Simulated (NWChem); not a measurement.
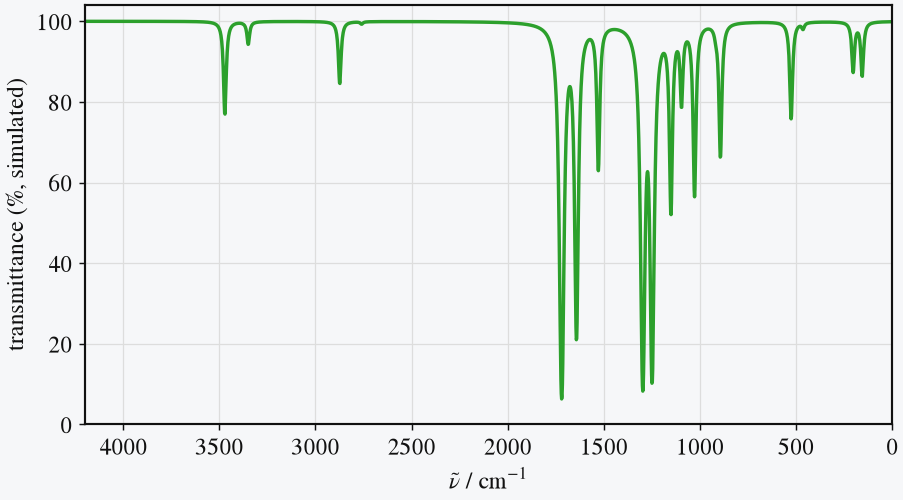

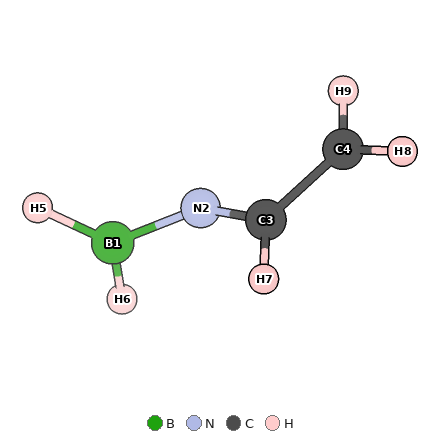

Infrared spectrum of C₂H₅BN⁺. Unscaled harmonic wavenumbers and double-harmonic intensities, HF/6-31G(d), NWChem 7.3.0, at a geometry relaxed at this level, isolated molecule. Lorentzian lines of 16 cm⁻¹ full width. Close modes add up in the curve.

Which is the highest mode?

Answer. 3471.1 cm⁻¹ (25.3 km/mol).

Which lines are the most intense?

Answer. 1718.7 cm⁻¹ (264.2 km/mol), 1296.7 cm⁻¹ (232.9 km/mol) and 1248.5 cm⁻¹ (213.6 km/mol).

List the modes.

Answer.
```csv
cm⁻¹,km/mol
155.5,13.8
202.4,12.6
463.2,1.5
524.9,26.4
530.5,0.3
893.0,39.2
916.7,1.6
1027.5,53.7
1095.3,20.3
1150.4,60.2
1248.5,213.6
1296.7,232.9
1305.0,1.7
1528.0,42.8
1641.8,148.1
1718.7,264.2
2759.5,0.6
2873.4,16.2
3349.3,5.6
3375.6,0.0
3471.1,25.3
```

Note: double-zeta basis; one conformer of a flexible molecule; Hartree-Fock puts harmonic wavenumbers well above measured bands, often by about a tenth and by far more where static correlation matters.

Time and hardware: the NWChem run behind this (9 atoms in its input) took 2.3 min (wall time) on one thread of Intel Xeon at 2.6 GHz (Ice Lake). Launch command: `nwchem c2h5bn.nw > c2h5bn.out`. The host was shared, so the time is rough.
